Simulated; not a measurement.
C$_{2}$H$_{8}$SSi$_{2}$: molecular dynamics (part 1 of 3)

C$_{2}$H$_{8}$SSi$_{2}$, computed with RKS B3LYP-D4/def2-SVP.

It belongs to a series of runs on one base structure; here: dynamics from the highest image of the converged band.

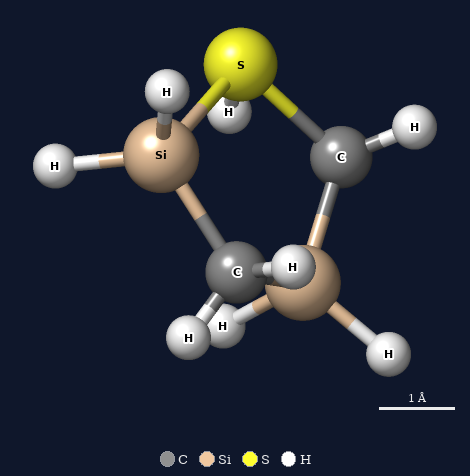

The structure as given in the input (ball-and-stick view, seen at a tilt).

Input file
```yaml
crystal:
  periodic: [false, false, false]
  atoms:
    - { symbol: C, position_ang: [-0.576061, 0.804211, -0.871951] }
    - { symbol: Si, position_ang: [-1.020019, -0.961192, -0.209642] }
    - { symbol: C, position_ang: [-0.284906, -1.143678, 1.454271] }
    - { symbol: S, position_ang: [1.399722, -0.227923, 1.465263] }
    - { symbol: Si, position_ang: [1.16352, 1.183077, -0.323744] }
    - { symbol: H, position_ang: [-1.260177, 1.54632, -0.4264] }
    - { symbol: H, position_ang: [-0.660283, 0.866924, -1.970014] }
    - { symbol: H, position_ang: [-2.495555, -1.192578, -0.206741] }
    - { symbol: H, position_ang: [-0.397407, -1.874266, -1.225703] }
    - { symbol: H, position_ang: [-0.841071, -0.84477, 2.351302] }
    - { symbol: H, position_ang: [1.357966, -1.557773, 1.037947] }
    - { symbol: H, position_ang: [2.236092, 0.821672, -1.288325] }
    - { symbol: H, position_ang: [1.398582, 2.545374, 0.228436] }
basis:
  gaussian: { orbitals: def2-SVP }
hamiltonian:
  xc: b3lyp
  dispersion: d4
md:
  timestep: 0.5
  n_steps: 200
  ensemble: nve
  temperature: 300.0
  initial_velocities: maxwell_boltzmann
  seed: 5649
```

Run as:
```bash
dft run input.yaml --threads 2 --pin off --max-ram 3072MiB --backend cpu --events-out ev --progress --plain --runs-dir out
```

What the program printed
```
Engine: dft, x86_64-unknown-linux-gnu
Functional definition: B3LYP
  parameter a0 = 0.2
  parameter ax = 0.72
  parameter ac = 0.81
  exchange = (1 - a0 - ax)*slater_x + ax*b88_x + a0*exact_x
  correlation = (1 - ac)*vwn_rpa_c + ac*lyp_c
1288 factors; integrals over basis functions are off by at most 6.5e-4 eV
mean field evaluation 1: about -28772.4783 eV, gradient 6.7e1 eV
mean field evaluation 2: about -28731.0232 eV, gradient 1.2e2 eV
mean field evaluation 4: about -28783.6223 eV, gradient 1.1e1 eV
mean field evaluation 8: about -28783.9386 eV, gradient 1.5e-1 eV
mean field evaluation 16: about -28783.9386 eV, gradient 8.6e-5 eV
mean field -28783.93864125 eV, -1057.7902346117 hartree, gradient 8.6e-5 eV, S^2 0.000000; 0 other end points of the search recorded, 0 dependent functions left out
the calculation of the forces begins
reference -28783.93892087 eV, -1057.7902448875 hartree; 32, 32 occupied and 90, 90 virtual orbitals, 1288 factors
md step     0: t =     0.00 fs  T =   300.0 K  F+E_penalty+E_count = -28784.59950184 eV  E_kin = 0.426558 eV  conserved = -28784.17294384 eV  (27 SCF iters)
these checks for a lower state are left out or cut short: starts, cluster_reference, orbital_swaps, neighbouring_geometries, increment
1288 factors; integrals over basis functions are off by at most 6.6e-4 eV
mean field -28783.92959286 eV, -1057.7899020895 hartree, gradient 4.8e-5 eV, S^2 0.000000; 0 other end points of the search recorded, 0 dependent functions left out
the calculation of the forces begins
reference -28783.92987220 eV, -1057.7899123549 hartree; 32, 32 occupied and 90, 90 virtual orbitals, 1288 factors
md step     1: t =     0.50 fs  T =   293.6 K  F+E_penalty+E_count = -28784.59025488 eV  E_kin = 0.417426 eV  conserved = -28784.17282869 eV  (29 SCF iters, 3 dispersion substeps)
[... from here on the SCF iterations and repeated set-up lines of each step are left out, up to the last step ...]
md step     2: t =     1.00 fs  T =   275.7 K  F+E_penalty+E_count = -28784.56451214 eV  E_kin = 0.392053 eV  conserved = -28784.17245916 eV  (29 SCF iters, 3 dispersion substeps)
md step     3: t =     1.50 fs  T =   250.5 K  F+E_penalty+E_count = -28784.52815867 eV  E_kin = 0.356229 eV  conserved = -28784.17192938 eV  (28 SCF iters, 3 dispersion substeps)
md step     4: t =     2.00 fs  T =   223.8 K  F+E_penalty+E_count = -28784.48954248 eV  E_kin = 0.318153 eV  conserved = -28784.17138931 eV  (29 SCF iters, 3 dispersion substeps)
md step     5: t =     2.50 fs  T =   201.2 K  F+E_penalty+E_count = -28784.45713621 eV  E_kin = 0.286141 eV  conserved = -28784.17099516 eV  (28 SCF iters, 3 dispersion substeps)
md step     6: t =     3.00 fs  T =   187.3 K  F+E_penalty+E_count = -28784.43712621 eV  E_kin = 0.266277 eV  conserved = -28784.17084918 eV  (28 SCF iters, 3 dispersion substeps)
md step     7: t =     3.50 fs  T =   183.5 K  F+E_penalty+E_count = -28784.43183371 eV  E_kin = 0.260873 eV  conserved = -28784.17096103 eV  (28 SCF iters, 3 dispersion substeps)
md step     8: t =     4.00 fs  T =   188.7 K  F+E_penalty+E_count = -28784.43954871 eV  E_kin = 0.268295 eV  conserved = -28784.17125386 eV  (29 SCF iters, 3 dispersion substeps)
md step     9: t =     4.50 fs  T =   199.8 K  F+E_penalty+E_count = -28784.45570286 eV  E_kin = 0.284099 eV  conserved = -28784.17160350 eV  (28 SCF iters, 3 dispersion substeps)
md step    10: t =     5.00 fs  T =   213.0 K  F+E_penalty+E_count = -28784.47478622 eV  E_kin = 0.302900 eV  conserved = -28784.17188641 eV  (28 SCF iters, 3 dispersion substeps)
md step    11: t =     5.50 fs  T =   225.3 K  F+E_penalty+E_count = -28784.49228907 eV  E_kin = 0.320278 eV  conserved = -28784.17201114 eV  (28 SCF iters, 3 dispersion substeps)
md step    12: t =     6.00 fs  T =   235.1 K  F+E_penalty+E_count = -28784.50616343 eV  E_kin = 0.334232 eV  conserved = -28784.17193107 eV  (28 SCF iters, 3 dispersion substeps)
md step    13: t =     6.50 fs  T =   243.3 K  F+E_penalty+E_count = -28784.51756584 eV  E_kin = 0.345916 eV  conserved = -28784.17165031 eV  (27 SCF iters, 3 dispersion substeps)
md step    14: t =     7.00 fs  T =   252.9 K  F+E_penalty+E_count = -28784.53080411 eV  E_kin = 0.359586 eV  conserved = -28784.17121858 eV  (28 SCF iters, 3 dispersion substeps)
md step    15: t =     7.50 fs  T =   268.6 K  F+E_penalty+E_count = -28784.55255871 eV  E_kin = 0.381841 eV  conserved = -28784.17071791 eV  (27 SCF iters, 3 dispersion substeps)
md step    16: t =     8.00 fs  T =   295.7 K  F+E_penalty+E_count = -28784.59062931 eV  E_kin = 0.420400 eV  conserved = -28784.17022918 eV  (27 SCF iters, 3 dispersion substeps)
md step    17: t =     8.50 fs  T =   339.6 K  F+E_penalty+E_count = -28784.65270563 eV  E_kin = 0.482910 eV  conserved = -28784.16979587 eV  (27 SCF iters, 3 dispersion substeps)
md step    18: t =     9.00 fs  T =   405.3 K  F+E_penalty+E_count = -28784.74572647 eV  E_kin = 0.576322 eV  conserved = -28784.16940477 eV  (27 SCF iters, 3 dispersion substeps)
md step    19: t =     9.50 fs  T =   497.3 K  F+E_penalty+E_count = -28784.87612289 eV  E_kin = 0.707119 eV  conserved = -28784.16900349 eV  (29 SCF iters, 3 dispersion substeps)
md step    20: t =    10.00 fs  T =   620.4 K  F+E_penalty+E_count = -28785.05063754 eV  E_kin = 0.882070 eV  conserved = -28784.16856797 eV  (27 SCF iters, 3 dispersion substeps)
md step    21: t =    10.50 fs  T =   779.5 K  F+E_penalty+E_count = -28785.27653111 eV  E_kin = 1.108323 eV  conserved = -28784.16820835 eV  (27 SCF iters, 3 dispersion substeps)
md step    22: t =    11.00 fs  T =   978.2 K  F+E_penalty+E_count = -28785.55905739 eV  E_kin = 1.390821 eV  conserved = -28784.16823670 eV  (27 SCF iters, 3 dispersion substeps)
md step    23: t =    11.50 fs  T =  1217.9 K  F+E_penalty+E_count = -28785.90067741 eV  E_kin = 1.731717 eV  conserved = -28784.16896016 eV  (26 SCF iters, 3 dispersion substeps)
md step    24: t =    12.00 fs  T =  1497.7 K  F+E_penalty+E_count = -28786.30069104 eV  E_kin = 2.129466 eV  conserved = -28784.17122501 eV  (26 SCF iters, 3 dispersion substeps)
md step    25: t =    12.50 fs  T =  1798.2 K  F+E_penalty+E_count = -28786.73204142 eV  E_kin = 2.556755 eV  conserved = -28784.17528593 eV  (26 SCF iters, 3 dispersion substeps)
md step    26: t =    13.00 fs  T =  2082.9 K  F+E_penalty+E_count = -28787.14169324 eV  E_kin = 2.961624 eV  conserved = -28784.18006973 eV  (26 SCF iters, 5 dispersion substeps)
md step    27: t =    13.50 fs  T =  2310.8 K  F+E_penalty+E_count = -28787.46821391 eV  E_kin = 3.285642 eV  conserved = -28784.18257150 eV  (26 SCF iters, 5 dispersion substeps)
md step    28: t =    14.00 fs  T =  2461.8 K  F+E_penalty+E_count = -28787.68010606 eV  E_kin = 3.500364 eV  conserved = -28784.17974189 eV  (26 SCF iters, 5 dispersion substeps)
md step    29: t =    14.50 fs  T =  2557.6 K  F+E_penalty+E_count = -28787.81083316 eV  E_kin = 3.636595 eV  conserved = -28784.17423799 eV  (25 SCF iters, 5 dispersion substeps)
md step    30: t =    15.00 fs  T =  2636.6 K  F+E_penalty+E_count = -28787.92300843 eV  E_kin = 3.748829 eV  conserved = -28784.17417969 eV  (26 SCF iters, 5 dispersion substeps)
md step    31: t =    15.50 fs  T =  2696.6 K  F+E_penalty+E_count = -28788.01463579 eV  E_kin = 3.834175 eV  conserved = -28784.18046039 eV  (26 SCF iters, 5 dispersion substeps)
md step    32: t =    16.00 fs  T =  2690.0 K  F+E_penalty+E_count = -28788.00984845 eV  E_kin = 3.824821 eV  conserved = -28784.18502789 eV  (26 SCF iters, 5 dispersion substeps)
md step    33: t =    16.50 fs  T =  2579.8 K  F+E_penalty+E_count = -28787.85194979 eV  E_kin = 3.668073 eV  conserved = -28784.18387658 eV  (26 SCF iters, 5 dispersion substeps)
md step    34: t =    17.00 fs  T =  2374.2 K  F+E_penalty+E_count = -28787.55520648 eV  E_kin = 3.375730 eV  conserved = -28784.17947666 eV  (26 SCF iters, 5 dispersion substeps)
md step    35: t =    17.50 fs  T =  2112.3 K  F+E_penalty+E_count = -28787.17844376 eV  E_kin = 3.003426 eV  conserved = -28784.17501791 eV  (26 SCF iters, 5 dispersion substeps)
md step    36: t =    18.00 fs  T =  1839.0 K  F+E_penalty+E_count = -28786.78675085 eV  E_kin = 2.614839 eV  conserved = -28784.17191148 eV  (27 SCF iters, 5 dispersion substeps)
md step    37: t =    18.50 fs  T =  1583.2 K  F+E_penalty+E_count = -28786.42141913 eV  E_kin = 2.251081 eV  conserved = -28784.17033793 eV  (26 SCF iters, 5 dispersion substeps)
md step    38: t =    19.00 fs  T =  1349.3 K  F+E_penalty+E_count = -28786.08800680 eV  E_kin = 1.918485 eV  conserved = -28784.16952225 eV  (27 SCF iters, 5 dispersion substeps)
md step    39: t =    19.50 fs  T =  1146.0 K  F+E_penalty+E_count = -28785.79900648 eV  E_kin = 1.629484 eV  conserved = -28784.16952286 eV  (31 SCF iters, 5 dispersion substeps)
md step    40: t =    20.00 fs  T =   976.2 K  F+E_penalty+E_count = -28785.55798597 eV  E_kin = 1.388028 eV  conserved = -28784.16995823 eV  (32 SCF iters, 5 dispersion substeps)
md step    41: t =    20.50 fs  T =   835.2 K  F+E_penalty+E_count = -28785.35802340 eV  E_kin = 1.187508 eV  conserved = -28784.17051568 eV  (41 SCF iters, 5 dispersion substeps)
md step    42: t =    21.00 fs  T =   716.7 K  F+E_penalty+E_count = -28785.19001726 eV  E_kin = 1.019017 eV  conserved = -28784.17100037 eV  (32 SCF iters, 5 dispersion substeps)
md step    43: t =    21.50 fs  T =   615.3 K  F+E_penalty+E_count = -28785.04614343 eV  E_kin = 0.874848 eV  conserved = -28784.17129496 eV  (32 SCF iters, 5 dispersion substeps)
md step    44: t =    22.00 fs  T =   527.7 K  F+E_penalty+E_count = -28784.92168758 eV  E_kin = 0.750338 eV  conserved = -28784.17134982 eV  (32 SCF iters, 5 dispersion substeps)
md step    45: t =    22.50 fs  T =   453.4 K  F+E_penalty+E_count = -28784.81578145 eV  E_kin = 0.644602 eV  conserved = -28784.17117907 eV  (32 SCF iters, 5 dispersion substeps)
md step    46: t =    23.00 fs  T =   394.1 K  F+E_penalty+E_count = -28784.73115278 eV  E_kin = 0.560304 eV  conserved = -28784.17084920 eV  (33 SCF iters, 5 dispersion substeps)
md step    47: t =    23.50 fs  T =   353.5 K  F+E_penalty+E_count = -28784.67304462 eV  E_kin = 0.502583 eV  conserved = -28784.17046123 eV  (32 SCF iters, 5 dispersion substeps)
md step    48: t =    24.00 fs  T =   335.8 K  F+E_penalty+E_count = -28784.64762029 eV  E_kin = 0.477506 eV  conserved = -28784.17011407 eV  (32 SCF iters, 5 dispersion substeps)
md step    49: t =    24.50 fs  T =   345.0 K  F+E_penalty+E_count = -28784.66042512 eV  E_kin = 0.490564 eV  conserved = -28784.16986124 eV  (31 SCF iters, 5 dispersion substeps)
md step    50: t =    25.00 fs  T =   383.9 K  F+E_penalty+E_count = -28784.71554717 eV  E_kin = 0.545857 eV  conserved = -28784.16969040 eV  (31 SCF iters, 5 dispersion substeps)
md step    51: t =    25.50 fs  T =   454.5 K  F+E_penalty+E_count = -28784.81579003 eV  E_kin = 0.646248 eV  conserved = -28784.16954178 eV  (31 SCF iters, 5 dispersion substeps)
md step    52: t =    26.00 fs  T =   558.6 K  F+E_penalty+E_count = -28784.96358476 eV  E_kin = 0.794224 eV  conserved = -28784.16936107 eV  (31 SCF iters, 5 dispersion substeps)
md step    53: t =    26.50 fs  T =   698.2 K  F+E_penalty+E_count = -28785.16185347 eV  E_kin = 0.992689 eV  conserved = -28784.16916482 eV  (31 SCF iters, 5 dispersion substeps)
md step    54: t =    27.00 fs  T =   875.3 K  F+E_penalty+E_count = -28785.41363899 eV  E_kin = 1.244504 eV  conserved = -28784.16913530 eV  (31 SCF iters, 5 dispersion substeps)
md step    55: t =    27.50 fs  T =  1087.8 K  F+E_penalty+E_count = -28785.71654190 eV  E_kin = 1.546686 eV  conserved = -28784.16985636 eV  (31 SCF iters, 5 dispersion substeps)
md step    56: t =    28.00 fs  T =  1324.0 K  F+E_penalty+E_count = -28786.05404969 eV  E_kin = 1.882601 eV  conserved = -28784.17144824 eV  (31 SCF iters, 5 dispersion substeps)
md step    57: t =    28.50 fs  T =  1579.1 K  F+E_penalty+E_count = -28786.42136759 eV  E_kin = 2.245236 eV  conserved = -28784.17613156 eV  (31 SCF iters, 5 dispersion substeps)
md step    58: t =    29.00 fs  T =  1810.1 K  F+E_penalty+E_count = -28786.75958545 eV  E_kin = 2.573716 eV  conserved = -28784.18586967 eV  (31 SCF iters, 5 dispersion substeps)
md step    59: t =    29.50 fs  T =  1922.8 K  F+E_penalty+E_count = -28786.93474759 eV  E_kin = 2.733977 eV  conserved = -28784.20077055 eV  (27 SCF iters, 5 dispersion substeps)
md step    60: t =    30.00 fs  T =  1802.5 K  F+E_penalty+E_count = -28786.77283078 eV  E_kin = 2.562847 eV  conserved = -28784.20998329 eV  (26 SCF iters, 5 dispersion substeps)
md step    61: t =    30.50 fs  T =  1441.7 K  F+E_penalty+E_count = -28786.23528317 eV  E_kin = 2.049875 eV  conserved = -28784.18540812 eV  (25 SCF iters, 5 dispersion substeps)
md step    62: t =    31.00 fs  T =  1144.5 K  F+E_penalty+E_count = -28785.76233919 eV  E_kin = 1.627311 eV  conserved = -28784.13502773 eV  (27 SCF iters, 5 dispersion substeps)
md step    63: t =    31.50 fs  T =  1326.0 K  F+E_penalty+E_count = -28786.03188502 eV  E_kin = 1.885332 eV  conserved = -28784.14655305 eV  (26 SCF iters, 5 dispersion substeps)
md step    64: t =    32.00 fs  T =  1891.8 K  F+E_penalty+E_count = -28786.89150807 eV  E_kin = 2.689929 eV  conserved = -28784.20157945 eV  (26 SCF iters, 5 dispersion substeps)
md step    65: t =    32.50 fs  T =  2362.6 K  F+E_penalty+E_count = -28787.57690897 eV  E_kin = 3.359305 eV  conserved = -28784.21760424 eV  (26 SCF iters, 5 dispersion substeps)
md step    66: t =    33.00 fs  T =  2501.8 K  F+E_penalty+E_count = -28787.76075051 eV  E_kin = 3.557221 eV  conserved = -28784.20352988 eV  (26 SCF iters, 5 dispersion substeps)
md step    67: t =    33.50 fs  T =  2374.9 K  F+E_penalty+E_count = -28787.56404179 eV  E_kin = 3.376786 eV  conserved = -28784.18725532 eV  (25 SCF iters, 5 dispersion substeps)
md step    68: t =    34.00 fs  T =  2120.6 K  F+E_penalty+E_count = -28787.19228927 eV  E_kin = 3.015233 eV  conserved = -28784.17705666 eV  (27 SCF iters, 5 dispersion substeps)
md step    69: t =    34.50 fs  T =  1840.8 K  F+E_penalty+E_count = -28786.78943925 eV  E_kin = 2.617429 eV  conserved = -28784.17201071 eV  (27 SCF iters, 5 dispersion substeps)
md step    70: t =    35.00 fs  T =  1570.0 K  F+E_penalty+E_count = -28786.40206201 eV  E_kin = 2.232359 eV  conserved = -28784.16970263 eV  (27 SCF iters, 5 dispersion substeps)
md step    71: t =    35.50 fs  T =  1330.3 K  F+E_penalty+E_count = -28786.06048326 eV  E_kin = 1.891440 eV  conserved = -28784.16904376 eV  (27 SCF iters, 5 dispersion substeps)
md step    72: t =    36.00 fs  T =  1133.5 K  F+E_penalty+E_count = -28785.78082059 eV  E_kin = 1.611608 eV  conserved = -28784.16921240 eV  (27 SCF iters, 5 dispersion substeps)
md step    73: t =    36.50 fs  T =   977.8 K  F+E_penalty+E_count = -28785.55990177 eV  E_kin = 1.390250 eV  conserved = -28784.16965224 eV  (27 SCF iters, 5 dispersion substeps)
md step    74: t =    37.00 fs  T =   858.1 K  F+E_penalty+E_count = -28785.39015720 eV  E_kin = 1.220070 eV  conserved = -28784.17008702 eV  (26 SCF iters, 5 dispersion substeps)
md step    75: t =    37.50 fs  T =   769.3 K  F+E_penalty+E_count = -28785.26428223 eV  E_kin = 1.093898 eV  conserved = -28784.17038442 eV  (26 SCF iters, 5 dispersion substeps)
md step    76: t =    38.00 fs  T =   708.1 K  F+E_penalty+E_count = -28785.17725729 eV  E_kin = 1.006749 eV  conserved = -28784.17050875 eV  (27 SCF iters, 5 dispersion substeps)
md step    77: t =    38.50 fs  T =   672.6 K  F+E_penalty+E_count = -28785.12688837 eV  E_kin = 0.956407 eV  conserved = -28784.17048119 eV  (27 SCF iters, 5 dispersion substeps)
md step    78: t =    39.00 fs  T =   663.3 K  F+E_penalty+E_count = -28785.11345082 eV  E_kin = 0.943098 eV  conserved = -28784.17035321 eV  (28 SCF iters, 5 dispersion substeps)
md step    79: t =    39.50 fs  T =   681.3 K  F+E_penalty+E_count = -28785.13890397 eV  E_kin = 0.968728 eV  conserved = -28784.17017580 eV  (27 SCF iters, 5 dispersion substeps)
md step    80: t =    40.00 fs  T =   728.7 K  F+E_penalty+E_count = -28785.20606636 eV  E_kin = 1.036076 eV  conserved = -28784.16999039 eV  (27 SCF iters, 5 dispersion substeps)
md step    81: t =    40.50 fs  T =   807.5 K  F+E_penalty+E_count = -28785.31794446 eV  E_kin = 1.148117 eV  conserved = -28784.16982789 eV  (28 SCF iters, 5 dispersion substeps)
md step    82: t =    41.00 fs  T =   919.6 K  F+E_penalty+E_count = -28785.47725869 eV  E_kin = 1.307547 eV  conserved = -28784.16971184 eV  (28 SCF iters, 5 dispersion substeps)
md step    83: t =    41.50 fs  T =  1066.5 K  F+E_penalty+E_count = -28785.68607557 eV  E_kin = 1.516394 eV  conserved = -28784.16968126 eV  (27 SCF iters, 5 dispersion substeps)
md step    84: t =    42.00 fs  T =  1248.7 K  F+E_penalty+E_count = -28785.94525082 eV  E_kin = 1.775423 eV  conserved = -28784.16982768 eV  (25 SCF iters, 5 dispersion substeps)
md step    85: t =    42.50 fs  T =  1464.7 K  F+E_penalty+E_count = -28786.25294769 eV  E_kin = 2.082552 eV  conserved = -28784.17039550 eV  (27 SCF iters, 5 dispersion substeps)
md step    86: t =    43.00 fs  T =  1705.6 K  F+E_penalty+E_count = -28786.59732198 eV  E_kin = 2.425159 eV  conserved = -28784.17216286 eV  (26 SCF iters, 5 dispersion substeps)
md step    87: t =    43.50 fs  T =  1947.7 K  F+E_penalty+E_count = -28786.94476075 eV  E_kin = 2.769402 eV  conserved = -28784.17535847 eV  (27 SCF iters, 5 dispersion substeps)
md step    88: t =    44.00 fs  T =  2174.3 K  F+E_penalty+E_count = -28787.27494020 eV  E_kin = 3.091545 eV  conserved = -28784.18339485 eV  (27 SCF iters, 5 dispersion substeps)
md step    89: t =    44.50 fs  T =  2305.4 K  F+E_penalty+E_count = -28787.47776107 eV  E_kin = 3.277998 eV  conserved = -28784.19976319 eV  (26 SCF iters, 5 dispersion substeps)
md step    90: t =    45.00 fs  T =  2188.3 K  F+E_penalty+E_count = -28787.33570270 eV  E_kin = 3.111513 eV  conserved = -28784.22418948 eV  (27 SCF iters, 5 dispersion substeps)
md step    91: t =    45.50 fs  T =  1656.5 K  F+E_penalty+E_count = -28786.58722112 eV  E_kin = 2.355308 eV  conserved = -28784.23191331 eV  (30 SCF iters, 5 dispersion substeps)
md step    92: t =    46.00 fs  T =   816.6 K  F+E_penalty+E_count = -28785.33056600 eV  E_kin = 1.161056 eV  conserved = -28784.16950955 eV  (27 SCF iters, 5 dispersion substeps)
md step    93: t =    46.50 fs  T =   354.4 K  F+E_penalty+E_count = -28784.60682793 eV  E_kin = 0.503875 eV  conserved = -28784.10295293 eV  (26 SCF iters, 5 dispersion substeps)
md step    94: t =    47.00 fs  T =   788.3 K  F+E_penalty+E_count = -28785.29184808 eV  E_kin = 1.120849 eV  conserved = -28784.17099923 eV  (25 SCF iters, 5 dispersion substeps)
md step    95: t =    47.50 fs  T =  1587.3 K  F+E_penalty+E_count = -28786.48896179 eV  E_kin = 2.256850 eV  conserved = -28784.23211161 eV  (27 SCF iters, 5 dispersion substeps)
md step    96: t =    48.00 fs  T =  2074.6 K  F+E_penalty+E_count = -28787.17276848 eV  E_kin = 2.949729 eV  conserved = -28784.22303957 eV  (29 SCF iters, 5 dispersion substeps)
md step    97: t =    48.50 fs  T =  2156.5 K  F+E_penalty+E_count = -28787.26430070 eV  E_kin = 3.066306 eV  conserved = -28784.19799494 eV  (28 SCF iters, 3 dispersion substeps)
md step    98: t =    49.00 fs  T =  2005.9 K  F+E_penalty+E_count = -28787.03352363 eV  E_kin = 2.852102 eV  conserved = -28784.18142165 eV  (29 SCF iters, 3 dispersion substeps)
md step    99: t =    49.50 fs  T =  1777.3 K  F+E_penalty+E_count = -28786.70043433 eV  E_kin = 2.527052 eV  conserved = -28784.17338262 eV  (26 SCF iters, 3 dispersion substeps)
md step   100: t =    50.00 fs  T =  1546.8 K  F+E_penalty+E_count = -28786.37027996 eV  E_kin = 2.199371 eV  conserved = -28784.17090862 eV  (27 SCF iters, 3 dispersion substeps)
md step   101: t =    50.50 fs  T =  1327.9 K  F+E_penalty+E_count = -28786.05745746 eV  E_kin = 1.888039 eV  conserved = -28784.16941862 eV  (27 SCF iters, 3 dispersion substeps)
```

The B3LYP-D4/def2-SVP dynamics run behind this (13 atoms in its input) took 5.1 min of wall time on 2 threads of AMD EPYC 9B45 (Zen 5), with a peak memory of 0.32 GiB. The host was shared, so the time is rough. The program was a development build.
